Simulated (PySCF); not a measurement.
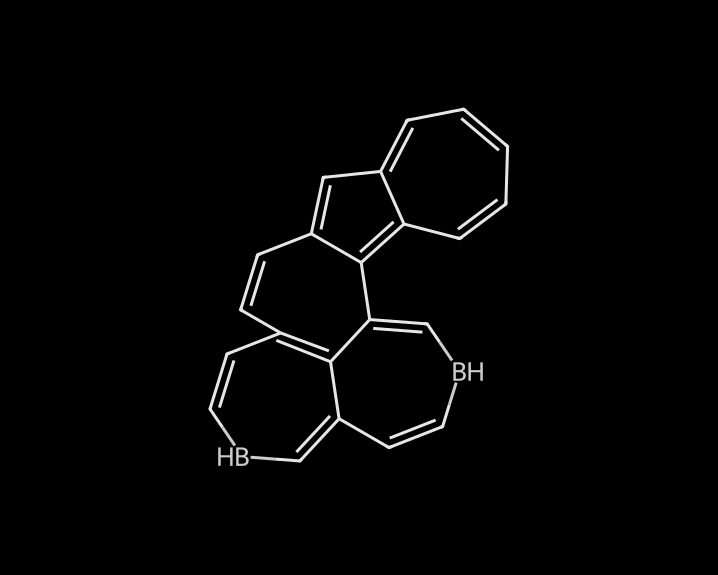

Computed geometry: GFN2-xTB optimisation. No frequency run is at hand to confirm it as a minimum. Level of theory: PBE0/def2-SVP, gas phase (PySCF 2.14.0). Excitations: vertical, linear response.

### Give the dipole moment at this level.

1.63 D.

### What is the lowest vertical singlet excitation?

2.23 eV.

### Give the LUMO energy (Kohn–Sham orbital) at this level.

−2.59 eV.

### What is the mean static polarisability?

299.1 bohr³.

The geometry is semi-empirical. Around B such bond lengths and angles can be off by a tenth of an ångström or more and by several degrees, and values that hang on the shape move with them.

The TDDFT PBE0/def2-SVP run behind this (40 atoms in its input) took 5.7 min (wall time) on one thread of Arm Neoverse V1, with a peak memory of 0.7 GiB. The host was shared, so the time is rough.
